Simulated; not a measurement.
**Molecular dynamics, with input and output: CH6B (part 1 of 3)**

- system: CH6B, multiplicity 2
- method: UKS PBE-D4/def2-SVP

It belongs to a series of runs on one base structure; here: dynamics from the highest image of the converged band. Figures and captions count atoms from 1; the log counts them from 0 in places.

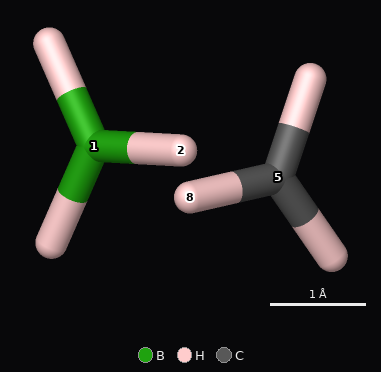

The starting structure (stick view, seen at a tilt; atoms are numbered from 1 in the order of the input). Bond lengths as drawn: B–H 1.21 Å and C–H 1.10 Å.

Input
```yaml
crystal:
  periodic: [false, false, false]
  atoms:
    - { symbol: B, position_ang: [0.012259, -0.048, -0.376276] }
    - { symbol: H, position_ang: [0.116637, -0.414924, 0.776997] }
    - { symbol: H, position_ang: [0.988476, 0.35742, -0.974421] }
    - { symbol: H, position_ang: [-1.067888, -0.08312, -0.930937] }
    - { symbol: C, position_ang: [-0.0121, 0.046828, 3.568086] }
    - { symbol: H, position_ang: [-0.716564, -0.795077, 3.546972] }
    - { symbol: H, position_ang: [1.069665, -0.140571, 3.55523] }
    - { symbol: H, position_ang: [-0.390387, 1.077344, 3.595851] }
magnetization:
  spin_polarized: true
  initial_magnetization: 1
basis:
  gaussian: { orbitals: def2-SVP }
hamiltonian:
  xc: pbe
  dispersion: d4
md:
  timestep: 0.5
  n_steps: 200
  ensemble: nve
  temperature: 100.0
  initial_velocities: maxwell_boltzmann
  seed: 5929
```

Run on 1 thread of Intel Xeon (Granite Rapids), 32 GiB of memory available, shared host.

Command:
```bash
dft run input.yaml --threads 1 --pin off --max-ram 2048MiB --backend cpu --events-out ev --progress --plain --runs-dir out
```

The program's output
```
Engine: dft, x86_64-unknown-linux-gnu
Functional definition: PBE
  parameter kappa = 0.804
  parameter beta = 0.06672455060314922
  exchange = pbe_x(kappa = kappa, mu = beta*pi^2/3)
  correlation = pbe_c(beta = beta)
660 factors; their error is unknown
mean field evaluation 1: about -1799.0131 eV, gradient 2.6e1 eV
mean field evaluation 2: about -1791.8749 eV, gradient 3.8e1 eV
mean field evaluation 4: about -1803.0512 eV, gradient 1.7e0 eV
mean field evaluation 8: about -1803.0552 eV, gradient 2.9e-2 eV
mean field -1803.05517350 eV, -66.2610554716 hartree, gradient 9.3e-6 eV, S^2 0.753612; 0 other end points of the search recorded, 0 dependent functions left out
the calculation of the forces begins
reference -1803.05520986 eV, -66.2610568078 hartree; 9, 8 occupied and 49, 50 virtual orbitals, 660 factors
md step     0: t =     0.00 fs  T =   100.0 K  F+E_penalty+E_count = -1803.10505203 eV  E_kin = 0.077556 eV  conserved = -1803.02749604 eV  (26 SCF iters)
these checks for a lower state are left out or cut short: starts, cluster_reference, orbital_swaps, neighbouring_geometries, increment
660 factors; their error is unknown
mean field evaluation 16: about -1803.0715 eV, gradient 3.0e-1 eV
mean field -1803.05346620 eV, -66.2609927293 hartree, gradient 2.5e-5 eV, S^2 0.753649; 0 other end points of the search recorded, 0 dependent functions left out
the calculation of the forces begins
reference -1803.05350252 eV, -66.2609940642 hartree; 9, 8 occupied and 49, 50 virtual orbitals, 660 factors
md step     1: t =     0.50 fs  T =    97.9 K  F+E_penalty+E_count = -1803.10336640 eV  E_kin = 0.075896 eV  conserved = -1803.02747058 eV  (28 SCF iters)
[... from here on the SCF iterations and repeated set-up lines of each step are left out, up to the last step ...]
md step     2: t =     1.00 fs  T =    91.9 K  F+E_penalty+E_count = -1803.09867210 eV  E_kin = 0.071274 eV  conserved = -1803.02739787 eV  (28 SCF iters)
md step     3: t =     1.50 fs  T =    83.6 K  F+E_penalty+E_count = -1803.09211835 eV  E_kin = 0.064817 eV  conserved = -1803.02730158 eV  (23 SCF iters)
md step     4: t =     2.00 fs  T =    74.8 K  F+E_penalty+E_count = -1803.08523045 eV  E_kin = 0.058021 eV  conserved = -1803.02720899 eV  (23 SCF iters)
md step     5: t =     2.50 fs  T =    67.5 K  F+E_penalty+E_count = -1803.07947816 eV  E_kin = 0.052334 eV  conserved = -1803.02714387 eV  (23 SCF iters)
md step     6: t =     3.00 fs  T =    62.9 K  F+E_penalty+E_count = -1803.07589687 eV  E_kin = 0.048775 eV  conserved = -1803.02712148 eV  (23 SCF iters)
md step     7: t =     3.50 fs  T =    61.5 K  F+E_penalty+E_count = -1803.07484317 eV  E_kin = 0.047697 eV  conserved = -1803.02714586 eV  (23 SCF iters)
md step     8: t =     4.00 fs  T =    62.8 K  F+E_penalty+E_count = -1803.07593056 eV  E_kin = 0.048721 eV  conserved = -1803.02720913 eV  (23 SCF iters)
md step     9: t =     4.50 fs  T =    65.6 K  F+E_penalty+E_count = -1803.07815678 eV  E_kin = 0.050864 eV  conserved = -1803.02729283 eV  (23 SCF iters)
md step    10: t =     5.00 fs  T =    68.1 K  F+E_penalty+E_count = -1803.08019943 eV  E_kin = 0.052828 eV  conserved = -1803.02737162 eV  (23 SCF iters)
md step    11: t =     5.50 fs  T =    68.9 K  F+E_penalty+E_count = -1803.08081809 eV  E_kin = 0.053399 eV  conserved = -1803.02741951 eV  (28 SCF iters)
md step    12: t =     6.00 fs  T =    66.8 K  F+E_penalty+E_count = -1803.07926172 eV  E_kin = 0.051844 eV  conserved = -1803.02741805 eV  (28 SCF iters)
md step    13: t =     6.50 fs  T =    62.1 K  F+E_penalty+E_count = -1803.07555252 eV  E_kin = 0.048188 eV  conserved = -1803.02736429 eV  (28 SCF iters)
md step    14: t =     7.00 fs  T =    55.8 K  F+E_penalty+E_count = -1803.07052518 eV  E_kin = 0.043250 eV  conserved = -1803.02727474 eV  (23 SCF iters)
md step    15: t =     7.50 fs  T =    49.5 K  F+E_penalty+E_count = -1803.06556616 eV  E_kin = 0.038385 eV  conserved = -1803.02718140 eV  (23 SCF iters)
md step    16: t =     8.00 fs  T =    45.1 K  F+E_penalty+E_count = -1803.06211819 eV  E_kin = 0.034999 eV  conserved = -1803.02711947 eV  (23 SCF iters)
md step    17: t =     8.50 fs  T =    43.9 K  F+E_penalty+E_count = -1803.06114023 eV  E_kin = 0.034029 eV  conserved = -1803.02711160 eV  (23 SCF iters)
md step    18: t =     9.00 fs  T =    45.9 K  F+E_penalty+E_count = -1803.06276027 eV  E_kin = 0.035603 eV  conserved = -1803.02715754 eV  (23 SCF iters)
md step    19: t =     9.50 fs  T =    50.3 K  F+E_penalty+E_count = -1803.06627601 eV  E_kin = 0.039040 eV  conserved = -1803.02723552 eV  (23 SCF iters)
md step    20: t =    10.00 fs  T =    55.7 K  F+E_penalty+E_count = -1803.07048338 eV  E_kin = 0.043169 eV  conserved = -1803.02731418 eV  (23 SCF iters)
md step    21: t =    10.50 fs  T =    60.3 K  F+E_penalty+E_count = -1803.07415630 eV  E_kin = 0.046789 eV  conserved = -1803.02736712 eV  (27 SCF iters)
md step    22: t =    11.00 fs  T =    63.3 K  F+E_penalty+E_count = -1803.07645767 eV  E_kin = 0.049076 eV  conserved = -1803.02738215 eV  (23 SCF iters)
md step    23: t =    11.50 fs  T =    64.2 K  F+E_penalty+E_count = -1803.07713693 eV  E_kin = 0.049775 eV  conserved = -1803.02736230 eV  (23 SCF iters)
md step    24: t =    12.00 fs  T =    63.4 K  F+E_penalty+E_count = -1803.07649204 eV  E_kin = 0.049171 eV  conserved = -1803.02732089 eV  (23 SCF iters)
md step    25: t =    12.50 fs  T =    61.8 K  F+E_penalty+E_count = -1803.07516702 eV  E_kin = 0.047892 eV  conserved = -1803.02727474 eV  (23 SCF iters)
md step    26: t =    13.00 fs  T =    60.1 K  F+E_penalty+E_count = -1803.07388846 eV  E_kin = 0.046650 eV  conserved = -1803.02723871 eV  (23 SCF iters)
md step    27: t =    13.50 fs  T =    59.3 K  F+E_penalty+E_count = -1803.07322726 eV  E_kin = 0.046005 eV  conserved = -1803.02722272 eV  (23 SCF iters)
md step    28: t =    14.00 fs  T =    59.6 K  F+E_penalty+E_count = -1803.07343755 eV  E_kin = 0.046207 eV  conserved = -1803.02723061 eV  (23 SCF iters)
md step    29: t =    14.50 fs  T =    60.8 K  F+E_penalty+E_count = -1803.07439418 eV  E_kin = 0.047134 eV  conserved = -1803.02725995 eV  (23 SCF iters)
md step    30: t =    15.00 fs  T =    62.3 K  F+E_penalty+E_count = -1803.07563272 eV  E_kin = 0.048330 eV  conserved = -1803.02730247 eV  (23 SCF iters)
md step    31: t =    15.50 fs  T =    63.4 K  F+E_penalty+E_count = -1803.07648502 eV  E_kin = 0.049140 eV  conserved = -1803.02734507 eV  (23 SCF iters)
md step    32: t =    16.00 fs  T =    63.1 K  F+E_penalty+E_count = -1803.07629008 eV  E_kin = 0.048918 eV  conserved = -1803.02737245 eV  (23 SCF iters)
md step    33: t =    16.50 fs  T =    60.9 K  F+E_penalty+E_count = -1803.07463516 eV  E_kin = 0.047263 eV  conserved = -1803.02737170 eV  (23 SCF iters)
md step    34: t =    17.00 fs  T =    57.0 K  F+E_penalty+E_count = -1803.07155347 eV  E_kin = 0.044215 eV  conserved = -1803.02733818 eV  (23 SCF iters)
md step    35: t =    17.50 fs  T =    52.0 K  F+E_penalty+E_count = -1803.06758818 eV  E_kin = 0.040308 eV  conserved = -1803.02727999 eV  (23 SCF iters)
md step    36: t =    18.00 fs  T =    47.0 K  F+E_penalty+E_count = -1803.06365871 eV  E_kin = 0.036441 eV  conserved = -1803.02721735 eV  (23 SCF iters)
md step    37: t =    18.50 fs  T =    43.3 K  F+E_penalty+E_count = -1803.06074401 eV  E_kin = 0.033569 eV  conserved = -1803.02717508 eV  (23 SCF iters)
md step    38: t =    19.00 fs  T =    41.7 K  F+E_penalty+E_count = -1803.05950107 eV  E_kin = 0.032330 eV  conserved = -1803.02717070 eV  (23 SCF iters)
md step    39: t =    19.50 fs  T =    42.3 K  F+E_penalty+E_count = -1803.05999815 eV  E_kin = 0.032793 eV  conserved = -1803.02720508 eV  (23 SCF iters)
md step    40: t =    20.00 fs  T =    44.4 K  F+E_penalty+E_count = -1803.06170174 eV  E_kin = 0.034440 eV  conserved = -1803.02726191 eV  (24 SCF iters)
md step    41: t =    20.50 fs  T =    46.9 K  F+E_penalty+E_count = -1803.06372532 eV  E_kin = 0.036409 eV  conserved = -1803.02731635 eV  (24 SCF iters)
md step    42: t =    21.00 fs  T =    48.8 K  F+E_penalty+E_count = -1803.06521063 eV  E_kin = 0.037864 eV  conserved = -1803.02734710 eV  (24 SCF iters)
md step    43: t =    21.50 fs  T =    49.4 K  F+E_penalty+E_count = -1803.06565950 eV  E_kin = 0.038315 eV  conserved = -1803.02734478 eV  (24 SCF iters)
md step    44: t =    22.00 fs  T =    48.7 K  F+E_penalty+E_count = -1803.06508659 eV  E_kin = 0.037773 eV  conserved = -1803.02731325 eV  (23 SCF iters)
md step    45: t =    22.50 fs  T =    47.3 K  F+E_penalty+E_count = -1803.06396799 eV  E_kin = 0.036703 eV  conserved = -1803.02726535 eV  (27 SCF iters)
md step    46: t =    23.00 fs  T =    46.2 K  F+E_penalty+E_count = -1803.06304530 eV  E_kin = 0.035828 eV  conserved = -1803.02721699 eV  (23 SCF iters)
md step    47: t =    23.50 fs  T =    46.3 K  F+E_penalty+E_count = -1803.06307671 eV  E_kin = 0.035894 eV  conserved = -1803.02718225 eV  (23 SCF iters)
md step    48: t =    24.00 fs  T =    48.3 K  F+E_penalty+E_count = -1803.06461171 eV  E_kin = 0.037441 eV  conserved = -1803.02717065 eV  (23 SCF iters)
md step    49: t =    24.50 fs  T =    52.4 K  F+E_penalty+E_count = -1803.06783650 eV  E_kin = 0.040651 eV  conserved = -1803.02718599 eV  (23 SCF iters)
md step    50: t =    25.00 fs  T =    58.4 K  F+E_penalty+E_count = -1803.07251191 eV  E_kin = 0.045286 eV  conserved = -1803.02722589 eV  (23 SCF iters)
md step    51: t =    25.50 fs  T =    65.4 K  F+E_penalty+E_count = -1803.07801174 eV  E_kin = 0.050730 eV  conserved = -1803.02728189 eV  (23 SCF iters)
md step    52: t =    26.00 fs  T =    72.4 K  F+E_penalty+E_count = -1803.08345926 eV  E_kin = 0.056119 eV  conserved = -1803.02734042 eV  (23 SCF iters)
md step    53: t =    26.50 fs  T =    78.1 K  F+E_penalty+E_count = -1803.08794334 eV  E_kin = 0.060558 eV  conserved = -1803.02738539 eV  (23 SCF iters)
md step    54: t =    27.00 fs  T =    81.7 K  F+E_penalty+E_count = -1803.09077084 eV  E_kin = 0.063368 eV  conserved = -1803.02740265 eV  (28 SCF iters)
md step    55: t =    27.50 fs  T =    82.9 K  F+E_penalty+E_count = -1803.09168395 eV  E_kin = 0.064298 eV  conserved = -1803.02738547 eV  (28 SCF iters)
md step    56: t =    28.00 fs  T =    82.0 K  F+E_penalty+E_count = -1803.09095882 eV  E_kin = 0.063620 eV  conserved = -1803.02733871 eV  (28 SCF iters)
md step    57: t =    28.50 fs  T =    80.0 K  F+E_penalty+E_count = -1803.08932483 eV  E_kin = 0.062046 eV  conserved = -1803.02727871 eV  (23 SCF iters)
md step    58: t =    29.00 fs  T =    78.0 K  F+E_penalty+E_count = -1803.08770928 eV  E_kin = 0.060482 eV  conserved = -1803.02722753 eV  (23 SCF iters)
md step    59: t =    29.50 fs  T =    77.0 K  F+E_penalty+E_count = -1803.08689810 eV  E_kin = 0.059695 eV  conserved = -1803.02720339 eV  (23 SCF iters)
md step    60: t =    30.00 fs  T =    77.4 K  F+E_penalty+E_count = -1803.08725705 eV  E_kin = 0.060045 eV  conserved = -1803.02721254 eV  (23 SCF iters)
md step    61: t =    30.50 fs  T =    79.2 K  F+E_penalty+E_count = -1803.08863563 eV  E_kin = 0.061388 eV  conserved = -1803.02724740 eV  (23 SCF iters)
md step    62: t =    31.00 fs  T =    81.5 K  F+E_penalty+E_count = -1803.09048133 eV  E_kin = 0.063189 eV  conserved = -1803.02729193 eV  (22 SCF iters)
md step    63: t =    31.50 fs  T =    83.5 K  F+E_penalty+E_count = -1803.09208564 eV  E_kin = 0.064756 eV  conserved = -1803.02733001 eV  (23 SCF iters)
md step    64: t =    32.00 fs  T =    84.4 K  F+E_penalty+E_count = -1803.09283554 eV  E_kin = 0.065484 eV  conserved = -1803.02735164 eV  (23 SCF iters)
md step    65: t =    32.50 fs  T =    83.8 K  F+E_penalty+E_count = -1803.09237530 eV  E_kin = 0.065021 eV  conserved = -1803.02735419 eV  (23 SCF iters)
md step    66: t =    33.00 fs  T =    81.6 K  F+E_penalty+E_count = -1803.09065481 eV  E_kin = 0.063315 eV  conserved = -1803.02734016 eV  (23 SCF iters)
md step    67: t =    33.50 fs  T =    78.1 K  F+E_penalty+E_count = -1803.08789512 eV  E_kin = 0.060581 eV  conserved = -1803.02731427 eV  (23 SCF iters)
md step    68: t =    34.00 fs  T =    73.8 K  F+E_penalty+E_count = -1803.08451347 eV  E_kin = 0.057231 eV  conserved = -1803.02728206 eV  (27 SCF iters)
md step    69: t =    34.50 fs  T =    69.3 K  F+E_penalty+E_count = -1803.08103168 eV  E_kin = 0.053782 eV  conserved = -1803.02724972 eV  (23 SCF iters)
md step    70: t =    35.00 fs  T =    65.4 K  F+E_penalty+E_count = -1803.07797401 eV  E_kin = 0.050750 eV  conserved = -1803.02722390 eV  (23 SCF iters)
md step    71: t =    35.50 fs  T =    62.6 K  F+E_penalty+E_count = -1803.07576050 eV  E_kin = 0.048550 eV  conserved = -1803.02721049 eV  (23 SCF iters)
md step    72: t =    36.00 fs  T =    61.1 K  F+E_penalty+E_count = -1803.07461445 eV  E_kin = 0.047402 eV  conserved = -1803.02721275 eV  (23 SCF iters)
md step    73: t =    36.50 fs  T =    61.0 K  F+E_penalty+E_count = -1803.07451305 eV  E_kin = 0.047283 eV  conserved = -1803.02722964 eV  (23 SCF iters)
md step    74: t =    37.00 fs  T =    61.8 K  F+E_penalty+E_count = -1803.07520494 eV  E_kin = 0.047949 eV  conserved = -1803.02725560 eV  (23 SCF iters)
md step    75: t =    37.50 fs  T =    63.2 K  F+E_penalty+E_count = -1803.07629665 eV  E_kin = 0.049014 eV  conserved = -1803.02728238 eV  (23 SCF iters)
md step    76: t =    38.00 fs  T =    64.6 K  F+E_penalty+E_count = -1803.07737965 eV  E_kin = 0.050077 eV  conserved = -1803.02730224 eV  (23 SCF iters)
md step    77: t =    38.50 fs  T =    65.5 K  F+E_penalty+E_count = -1803.07814789 eV  E_kin = 0.050837 eV  conserved = -1803.02731129 eV  (23 SCF iters)
md step    78: t =    39.00 fs  T =    65.9 K  F+E_penalty+E_count = -1803.07845782 eV  E_kin = 0.051147 eV  conserved = -1803.02731067 eV  (23 SCF iters)
md step    79: t =    39.50 fs  T =    65.8 K  F+E_penalty+E_count = -1803.07831276 eV  E_kin = 0.051008 eV  conserved = -1803.02730485 eV  (23 SCF iters)
md step    80: t =    40.00 fs  T =    65.1 K  F+E_penalty+E_count = -1803.07779782 eV  E_kin = 0.050500 eV  conserved = -1803.02729790 eV  (22 SCF iters)
md step    81: t =    40.50 fs  T =    64.1 K  F+E_penalty+E_count = -1803.07701983 eV  E_kin = 0.049729 eV  conserved = -1803.02729073 eV  (23 SCF iters)
md step    82: t =    41.00 fs  T =    62.9 K  F+E_penalty+E_count = -1803.07609266 eV  E_kin = 0.048811 eV  conserved = -1803.02728148 eV  (23 SCF iters)
md step    83: t =    41.50 fs  T =    61.8 K  F+E_penalty+E_count = -1803.07516120 eV  E_kin = 0.047892 eV  conserved = -1803.02726899 eV  (23 SCF iters)
md step    84: t =    42.00 fs  T =    60.8 K  F+E_penalty+E_count = -1803.07441519 eV  E_kin = 0.047159 eV  conserved = -1803.02725585 eV  (23 SCF iters)
md step    85: t =    42.50 fs  T =    60.3 K  F+E_penalty+E_count = -1803.07404826 eV  E_kin = 0.046800 eV  conserved = -1803.02724816 eV  (23 SCF iters)
md step    86: t =    43.00 fs  T =    60.5 K  F+E_penalty+E_count = -1803.07416762 eV  E_kin = 0.046916 eV  conserved = -1803.02725158 eV  (23 SCF iters)
md step    87: t =    43.50 fs  T =    61.2 K  F+E_penalty+E_count = -1803.07471159 eV  E_kin = 0.047445 eV  conserved = -1803.02726686 eV  (23 SCF iters)
md step    88: t =    44.00 fs  T =    62.1 K  F+E_penalty+E_count = -1803.07543965 eV  E_kin = 0.048151 eV  conserved = -1803.02728856 eV  (23 SCF iters)
md step    89: t =    44.50 fs  T =    62.8 K  F+E_penalty+E_count = -1803.07601436 eV  E_kin = 0.048706 eV  conserved = -1803.02730787 eV  (23 SCF iters)
md step    90: t =    45.00 fs  T =    62.9 K  F+E_penalty+E_count = -1803.07613446 eV  E_kin = 0.048817 eV  conserved = -1803.02731731 eV  (23 SCF iters)
md step    91: t =    45.50 fs  T =    62.3 K  F+E_penalty+E_count = -1803.07564975 eV  E_kin = 0.048336 eV  conserved = -1803.02731412 eV  (23 SCF iters)
md step    92: t =    46.00 fs  T =    61.0 K  F+E_penalty+E_count = -1803.07460513 eV  E_kin = 0.047304 eV  conserved = -1803.02730080 eV  (26 SCF iters)
md step    93: t =    46.50 fs  T =    59.2 K  F+E_penalty+E_count = -1803.07320565 eV  E_kin = 0.045923 eV  conserved = -1803.02728293 eV  (23 SCF iters)
md step    94: t =    47.00 fs  T =    57.3 K  F+E_penalty+E_count = -1803.07173194 eV  E_kin = 0.044466 eV  conserved = -1803.02726634 eV  (23 SCF iters)
md step    95: t =    47.50 fs  T =    55.7 K  F+E_penalty+E_count = -1803.07044955 eV  E_kin = 0.043195 eV  conserved = -1803.02725503 eV  (23 SCF iters)
md step    96: t =    48.00 fs  T =    54.5 K  F+E_penalty+E_count = -1803.06954425 eV  E_kin = 0.042294 eV  conserved = -1803.02725063 eV  (23 SCF iters)
md step    97: t =    48.50 fs  T =    53.9 K  F+E_penalty+E_count = -1803.06909318 eV  E_kin = 0.041840 eV  conserved = -1803.02725300 eV  (23 SCF iters)
md step    98: t =    49.00 fs  T =    53.9 K  F+E_penalty+E_count = -1803.06906405 eV  E_kin = 0.041803 eV  conserved = -1803.02726119 eV  (23 SCF iters)
md step    99: t =    49.50 fs  T =    54.2 K  F+E_penalty+E_count = -1803.06933015 eV  E_kin = 0.042057 eV  conserved = -1803.02727362 eV  (22 SCF iters)
md step   100: t =    50.00 fs  T =    54.7 K  F+E_penalty+E_count = -1803.06969818 eV  E_kin = 0.042411 eV  conserved = -1803.02728741 eV  (23 SCF iters)
md step   101: t =    50.50 fs  T =    55.0 K  F+E_penalty+E_count = -1803.06995739 eV  E_kin = 0.042660 eV  conserved = -1803.02729776 eV  (23 SCF iters)
md step   102: t =    51.00 fs  T =    55.0 K  F+E_penalty+E_count = -1803.06995631 eV  E_kin = 0.042657 eV  conserved = -1803.02729889 eV  (23 SCF iters)
md step   103: t =    51.50 fs  T =    54.7 K  F+E_penalty+E_count = -1803.06969051 eV  E_kin = 0.042403 eV  conserved = -1803.02728710 eV  (23 SCF iters)
md step   104: t =    52.00 fs  T =    54.3 K  F+E_penalty+E_count = -1803.06935485 eV  E_kin = 0.042090 eV  conserved = -1803.02726441 eV  (23 SCF iters)
md step   105: t =    52.50 fs  T =    54.2 K  F+E_penalty+E_count = -1803.06930687 eV  E_kin = 0.042067 eV  conserved = -1803.02723987 eV  (23 SCF iters)
md step   106: t =    53.00 fs  T =    55.1 K  F+E_penalty+E_count = -1803.06992558 eV  E_kin = 0.042699 eV  conserved = -1803.02722608 eV  (23 SCF iters)
md step   107: t =    53.50 fs  T =    57.0 K  F+E_penalty+E_count = -1803.07141956 eV  E_kin = 0.044187 eV  conserved = -1803.02723218 eV  (22 SCF iters)
```

The PBE-D4/def2-SVP dynamics run behind this (8 atoms in its input) took 2.3 min on one thread of Intel Xeon 6975P-C (Granite Rapids). The machine was shared, and the program was a development build.
